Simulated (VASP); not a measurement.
# Vacuum and the quasiparticle gap of a sheet of InTe, part 2 of 5

Wanted: the quasiparticle gap of a sheet of InTe, and how far the repeats disturb it.

VASP 6.6.1, plane waves and PAW; the level of theory is named at each step.

So far. Step 2 (Relaxation): At PBE, with these data sets, the largest force is down to 0.0073 eV/Å.

## 3. Ground state

This step: PBE; plane waves and PAW (In_d_GW, Te_GW) (VASP 6.6.1).

The orbitals come from a self-consistent PBE run with a tight EDIFF and a narrow smearing. KPOINTS_OPT adds the bands along a path, which shows whether the mesh holds the band edges.

Contents of INCAR:

```
SYSTEM = InTe
PREC = Accurate
ENCUT = 300
EDIFF = 1E-08
NELM = 100
ISMEAR = 0
SIGMA = 0.01
LREAL = .FALSE.
ALGO = Normal
GGA = PE
NBANDS = 25
LORBIT = 11
LWAVE = .TRUE.
LCHARG = .FALSE.
KPAR = 8
```

Contents of POSCAR:

```
InTe
1.0
    4.3784960000      0.0000000000      0.0000000000
   -2.1892480000      3.7918887664      0.0000000000
    0.0000000000      0.0000000000     13.0000000000
In Te
2 2
Direct
    0.3333333333      0.6666666667      0.6086473762
    0.3333333333      0.6666666667      0.3913526238
    0.6666666667      0.3333333333      0.7153801800
    0.6666666667      0.3333333333      0.2846198200
```

Contents of KPOINTS:

```
Automatic mesh
0
Gamma
9 9 1
0 0 0
```

Contents of KPOINTS_OPT:

```
Line mode
12
Line-mode
Reciprocal
  0.00000000   0.00000000   0.00000000 GAMMA
  0.50000000   0.00000000   0.00000000 M

  0.50000000   0.00000000   0.00000000 M
  0.33333333   0.33333333   0.00000000 K

  0.33333333   0.33333333   0.00000000 K
  0.00000000   0.00000000   0.00000000 GAMMA

  0.00000000   0.00000000   0.00000000 GAMMA
  0.00000000   0.00000000   0.50000000 A

  0.00000000   0.00000000   0.50000000 A
  0.50000000   0.00000000   0.50000000 L

  0.50000000   0.00000000   0.50000000 L
  0.33333333   0.33333333   0.50000000 H

  0.33333333   0.33333333   0.50000000 H
  0.00000000   0.00000000   0.50000000 A

  0.50000000   0.00000000   0.50000000 L
  0.50000000   0.00000000   0.00000000 M

  0.33333333   0.33333333   0.00000000 K
  0.33333333   0.33333333   0.50000000 H
```

The projector-augmented-wave data sets are In_d_GW and Te_GW (PBE family, release 64).

Command:

```bash
mpirun -np 8 vasp_std
```

Output:

```text
[banner, memory and clock lines left out]
running    8 mpi-ranks, on    1 nodes
 distrk:  each k-point on    1 cores,    8 groups
 distr:  one band on    1 cores,    1 groups

 POSCAR found type information on POSCAR InTe
 POSCAR found :  2 types and       4 ions
 [... a notice as in an earlier step ...]

 LDA part: xc-table for (Slater+PW92), standard interpolation
 POSCAR, INCAR and KPOINTS ok, starting setup
 FFT: planning ... GRIDC
 FFT: planning ... GRID_SOFT
 FFT: planning ... GRID
 WAVECAR not read
 entering main loop
       N       E                     dE             d eps       ncg     rms          rms(c)
DAV:   1     0.417983333786E+03    0.41798E+03   -0.10720E+04   673   0.161E+03
DAV:   2     0.738511605985E+02   -0.34413E+03   -0.33140E+03   732   0.479E+02
DAV:   3    -0.273593289382E+01   -0.76587E+02   -0.75318E+02   990   0.401E+02
DAV:   4    -0.126085874726E+02   -0.98727E+01   -0.98545E+01  1128   0.114E+02
DAV:   5    -0.128866535638E+02   -0.27807E+00   -0.27797E+00  1088   0.207E+01    0.431E+00
DAV:   6    -0.127078727192E+02    0.17878E+00   -0.48890E-01  1192   0.163E+01    0.239E+00
DAV:   7    -0.126879010205E+02    0.19972E-01   -0.20268E-01  1104   0.410E+00    0.768E-01
DAV:   8    -0.126874748490E+02    0.42617E-03   -0.21891E-02  1064   0.289E+00    0.158E-01
DAV:   9    -0.126877263464E+02   -0.25150E-03   -0.27558E-03   992   0.953E-01    0.665E-02
DAV:  10    -0.126879284609E+02   -0.20211E-03   -0.58466E-04   912   0.192E-01    0.204E-02
DAV:  11    -0.126879458988E+02   -0.17438E-04   -0.14308E-04  1160   0.151E-01    0.129E-02
DAV:  12    -0.126879379246E+02    0.79742E-05   -0.30731E-05   968   0.659E-02    0.541E-03
DAV:  13    -0.126879273736E+02    0.10551E-04   -0.14422E-05   864   0.287E-02    0.278E-03
DAV:  14    -0.126879264516E+02    0.92201E-06   -0.22162E-06  1056   0.136E-02    0.112E-03
DAV:  15    -0.126879267609E+02   -0.30927E-06   -0.49722E-07   832   0.684E-03    0.569E-04
DAV:  16    -0.126879267885E+02   -0.27606E-07   -0.11390E-07   752   0.306E-03    0.139E-04
DAV:  17    -0.126879267619E+02    0.26540E-07   -0.94568E-09   616   0.201E-03    0.669E-05
DAV:  18    -0.126879267646E+02   -0.26625E-08   -0.39506E-09   560   0.117E-03
   1 F= -.12687927E+02 E0= -.12687927E+02  d E =-.136702E-49
 Start KPOINTS_OPT (optional k-point list driver)
k-point batch [1-12\108]
       N       E                     dE             ncg
DAV:   1     0.116576848696E+04   -0.32829E+04      677
DAV:   2    -0.292923314008E+04   -0.40950E+04      734
DAV:   3    -0.388952119992E+04   -0.96029E+03      964
DAV:   4    -0.401161993894E+04   -0.12210E+03     1136
DAV:   5    -0.401485514909E+04   -0.32352E+01     1056
DAV:   6    -0.401504181976E+04   -0.18667E+00     1104
DAV:   7    -0.401505351979E+04   -0.11700E-01     1136
DAV:   8    -0.401505423933E+04   -0.71954E-03     1136
DAV:   9    -0.401505429230E+04   -0.52970E-04     1152
DAV:  10    -0.401505429637E+04   -0.40692E-05     1136
DAV:  11    -0.401505429670E+04   -0.32953E-06     1088
DAV:  12    -0.401505429673E+04   -0.21826E-07      664
DAV:  13    -0.401505429673E+04   -0.48817E-08      616
[...]
k-point batch [97-108\108]
       N       E                     dE             ncg
DAV:   1     0.109328870602E+04   -0.93317E+04      644
DAV:   2    -0.302448317430E+04   -0.41178E+04      677
DAV:   3    -0.399509657950E+04   -0.97061E+03      958
DAV:   4    -0.411575169321E+04   -0.12066E+03     1104
DAV:   5    -0.411915696886E+04   -0.34053E+01     1048
DAV:   6    -0.411934963754E+04   -0.19267E+00     1120
DAV:   7    -0.411936130667E+04   -0.11669E-01     1112
DAV:   8    -0.411936233895E+04   -0.10323E-02     1176
DAV:   9    -0.411936242201E+04   -0.83059E-04     1112
DAV:  10    -0.411936242736E+04   -0.53516E-05     1168
DAV:  11    -0.411936242781E+04   -0.44767E-06     1064
DAV:  12    -0.411936242784E+04   -0.31214E-07      728
DAV:  13    -0.411936242785E+04   -0.52805E-08      624
 writing wavefunctions
```

Run time: 2.9 min. Hardware: 8 MPI ranks of AMD EPYC 7R13 (Zen 3), shared host; peak memory 2.2 GiB; 19 min of CPU time.

Parts of OUTCAR (step 3):

```text
The static configuration has the point symmetry D_3h.

 Found     12 irreducible k-points:

   k-points           NKPTS =     12   k-points in BZ     NKDIM =     12   number of bands    NBANDS=     25

   dimension x,y,z NGX =    28 NGY =   28 NGZ =   80
   dimension x,y,z NGXF=    56 NGYF=   56 NGZF=  160

   ENCUT  =  300.0 eV  22.05 Ry    4.70 a.u.   6.18  6.18 18.36*2*pi/ulx,y,z

   NELECT =      38.0000    total number of electrons

 E-fermi :   0.4658

 k-point     1 :       0.0000    0.0000    0.0000
  band No.  band energies     occupation
    ...
     15      -0.0333      2.00000
     16      -0.0333      2.00000
     17       0.0749      2.00000
     18       0.0749      2.00000
     19       0.3033      2.00000
     20       1.7442      0.00000
     21       2.6077      0.00000
     22       4.1412      0.00000
     23       4.1412      0.00000
     24       5.1129      0.00000
    ...

 k-point     2 :       0.1111    0.0000    0.0000
  band No.  band energies     occupation
    ...
     15      -0.7151      2.00000
     16      -0.5525      2.00000
     17      -0.1915      2.00000
     18      -0.0636      2.00000
     19       0.3623      2.00000
     20       2.2869      0.00000
     21       3.1024      0.00000
     22       3.8325      0.00000
     23       4.3069      0.00000
     24       4.9978      0.00000
    ...

  Total       -0.1284337     -0.1284337     -0.2351251      0.0000000      0.0000000      0.0000000
  in kB       -0.9533792     -0.9533792     -1.7453624      0.0000000      0.0000000      0.0000000
  external PRESSURE =      -1.2173736 kB  Pullay stress =       0.0000000 kB

  energy-cutoff  :      300.00
  volume of cell :      215.84
      direct lattice vectors                 reciprocal lattice vectors
     4.378496000  0.000000000  0.000000000     0.228388926  0.131860408  0.000000000
    -2.189248000  3.791888766  0.000000000     0.000000000  0.263720816  0.000000000
     0.000000000  0.000000000 13.000000000     0.000000000  0.000000000  0.076923077

 POSITION                                       TOTAL-FORCE (eV/Angst)
 -----------------------------------------------------------------------------------
     -0.00000      2.52793      7.91242        -0.000000      0.000000     -0.003308
     -0.00000      2.52793      5.08758        -0.000000      0.000000      0.003308
      2.18925      1.26396      9.29994         0.000000     -0.000000     -0.003667
      2.18925      1.26396      3.70006         0.000000     -0.000000      0.003667
 -----------------------------------------------------------------------------------
    total drift:                               -0.000002      0.000001     -0.000000

  FREE ENERGIE OF THE ION-ELECTRON SYSTEM (eV)
  ---------------------------------------------------
  free  energy   TOTEN  =       -12.6879267646 eV

  energy  without entropy=      -12.6879267646  energy(sigma->0) =      -12.68792676

 total charge
# of ion       s       p       d       f       tot
--------------------------------------------------
    1        0.855   0.580  10.003   0.009  11.446
    2        0.855   0.580  10.003   0.009  11.446
    3        1.605   2.547   0.037   0.000   4.189
    4        1.605   2.547   0.037   0.000   4.189
--------------------------------------------------
tot          4.919   6.254  20.079   0.019  31.270

[... 2 parts as in an earlier step ...]

[... 7 further parts left out ...]
```

Numbers from this step:

```yaml
free_energy_toten: -12.69 eV
fermi_energy: 0.4658 eV
least_gap_on_mesh_and_path: 1.300 eV
least_direct_gap_on_mesh_and_path: 1.352 eV
```

The highest empty bands on the path are converged less tightly, to about 0.1 eV. The electronic bands at the labelled points (eV, zero at the valence-band top; v1 is the highest filled band, c1 the lowest empty one):

```csv
point,v4,v3,v2,v1,c1,c2,c3,c4
Γ,-0.43,-0.32,-0.32,-0.09,1.35,2.21,3.75,3.75
M,-1.47,-1.39,-1.26,-1.05,1.50,2.08,3.66,3.70
K,-2.57,-1.61,-1.31,-1.12,2.26,2.32,3.81,4.46
Γ,-0.43,-0.32,-0.32,-0.09,1.35,2.21,3.75,3.75
A,-0.43,-0.32,-0.32,-0.05,1.30,2.22,3.75,3.75
L,-1.47,-1.39,-1.26,-1.04,1.49,2.09,3.67,3.68
H,-2.57,-1.61,-1.31,-1.13,2.25,2.32,3.85,4.42
A,-0.43,-0.32,-0.32,-0.05,1.30,2.22,3.75,3.75
jump to L,-1.47,-1.39,-1.26,-1.04,1.49,2.09,3.67,3.68
M,-1.47,-1.39,-1.26,-1.05,1.50,2.08,3.66,3.70
jump to K,-2.57,-1.61,-1.31,-1.12,2.26,2.32,3.81,4.46
H,-2.57,-1.61,-1.31,-1.13,2.25,2.32,3.85,4.42
```

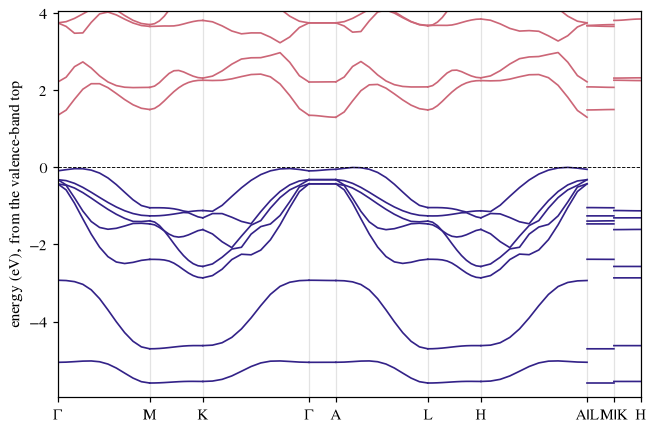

Electronic bands along the path; lines of filled and empty bands in two colours.

The cell has a gap of 1.30 eV on mesh and path. Spin-orbit coupling is left out, which can shift or reorder these edges.

## 4. Empty bands, box 13 Å

The next step needs empty bands that the ground-state run didn't converge, so the Hamiltonian is diagonalised exactly for NBANDS bands, in a single step. LOPTICS writes the k-derivatives of the orbitals (WAVEDER), which give the long-wavelength limit of the screening.

Contents of INCAR:

```
SYSTEM = InTe
PREC = Accurate
ENCUT = 300
ISMEAR = 0
SIGMA = 0.01
LREAL = .FALSE.
GGA = PE
NBANDS = 424
ALGO = Exact
NELM = 1
LWAVE = .TRUE.
LCHARG = .FALSE.
LOPTICS = .TRUE.
NEDOS = 1000
CSHIFT = 0.1
```

POSCAR is that of step 3.

KPOINTS is that of step 3.

Command:

```bash
mpirun -np 8 vasp_std
```

Output:

```text
[banner, memory and clock lines left out]
running    8 mpi-ranks, on    1 nodes
 distrk:  each k-point on    8 cores,    1 groups
 distr:  one band on    1 cores,    8 groups

 POSCAR found type information on POSCAR InTe
 POSCAR found :  2 types and       4 ions
 [... a notice as in an earlier step ...]

 LDA part: xc-table for (Slater+PW92), standard interpolation
 found WAVECAR, reading the header
  number of bands has changed, file:    25 present:   424
  trying to continue reading WAVECAR, but it might fail
 POSCAR, INCAR and KPOINTS ok, starting setup
 FFT: planning ... GRIDC
 FFT: planning ... GRID_SOFT
 FFT: planning ... GRID
 reading WAVECAR
 random initialization beyond band           25
 the WAVECAR file was read successfully
 initial charge from wavefunction
 entering main loop
       N       E                     dE             d eps       ncg     rms          rms(c)
DIA:   1    -0.126879267674E+02   -0.12688E+02    0.00000E+00     0   0.000E+00
   1 F= -.12687927E+02 E0= -.12687927E+02  d E =-.151636E-16
 writing wavefunctions
 optical routines
 imaginary and real dielectric function
 recalculating local potential from charge density
 direction            1
 direction            2
 direction            3
```

Elapsed: 3.8 min, on 8 MPI ranks; peak memory 3 GiB.

From OUTCAR (step 4):

```text
The static configuration has the point symmetry D_3h.

 Found     12 irreducible k-points:

   k-points           NKPTS =     12   k-points in BZ     NKDIM =     12   number of bands    NBANDS=    424

   NELECT =      38.0000    total number of electrons

 E-fermi :   0.4179

 k-point     1 :       0.0000    0.0000    0.0000
  band No.  band energies     occupation
    ...
     15      -0.0333      2.00000
     16      -0.0333      2.00000
     17       0.0749      2.00000
     18       0.0749      2.00000
     19       0.3033      2.00000
     20       1.7442      0.00000
     21       2.6077      0.00000
     22       4.1412      0.00000
     23       4.1413      0.00000
     24       5.1126      0.00000
    ...

 k-point     2 :       0.1111    0.0000    0.0000
  band No.  band energies     occupation
    ...
     15      -0.7151      2.00000
     16      -0.5524      2.00000
     17      -0.1914      2.00000
     18      -0.0636      2.00000
     19       0.3623      2.00000
     20       2.2869      0.00000
     21       3.1024      0.00000
     22       3.8325      0.00000
     23       4.3069      0.00000
     24       4.9978      0.00000
    ...

  Total       -0.1279609     -0.1279609     -0.2349670      0.0000000      0.0000000     -0.0000000
  in kB       -0.9498699     -0.9498699     -1.7441891      0.0000000      0.0000000     -0.0000000
  external PRESSURE =      -1.2146430 kB  Pullay stress =       0.0000000 kB

 POSITION                                       TOTAL-FORCE (eV/Angst)
 -----------------------------------------------------------------------------------
     -0.00000      2.52793      7.91242        -0.000000     -0.000000     -0.003226
     -0.00000      2.52793      5.08758        -0.000000      0.000000      0.003226
      2.18925      1.26396      9.29994         0.000000     -0.000000     -0.003665
      2.18925      1.26396      3.70006         0.000000      0.000000      0.003665
 -----------------------------------------------------------------------------------
    total drift:                               -0.000002      0.000001     -0.000000

  FREE ENERGIE OF THE ION-ELECTRON SYSTEM (eV)
  ---------------------------------------------------
  free  energy   TOTEN  =       -12.6879267674 eV

  energy  without entropy=      -12.6879267674  energy(sigma->0) =      -12.68792677

 plasma frequency squared (from intraband transitions) (eV^2)
  --------------------------------------------------------------------------------------
       0.000       0.000       0.000
       0.000       0.000      -0.000
       0.000      -0.000       0.000

[... 8 parts as in an earlier step ...]

[... 4 further parts left out ...]
```

WAVECAR now holds 424 bands for 38 electrons.

(Part 2 of 5 ends here.)

[Lines on the potential files, build, host, timing and source positions are cut from VASP's logs without a mark.]

[Logs are printed without paths, hosts, clocks, repeated set-up lines and the standing remarks that a program may print on its own settings, such as how far it seeks lower states.]

[Hosts, paths, dates, database ids (printed as entryN), source tags and the programs' standing remarks are cut or masked in the printed files.]

[Pressures printed for these runs are not shown converged in the cutoff: they can be off by several GPa and have the wrong sign.]

[In band tables of VASP the shares of atoms and orbitals are scaled to a sum of 1 inside the atoms' spheres.]
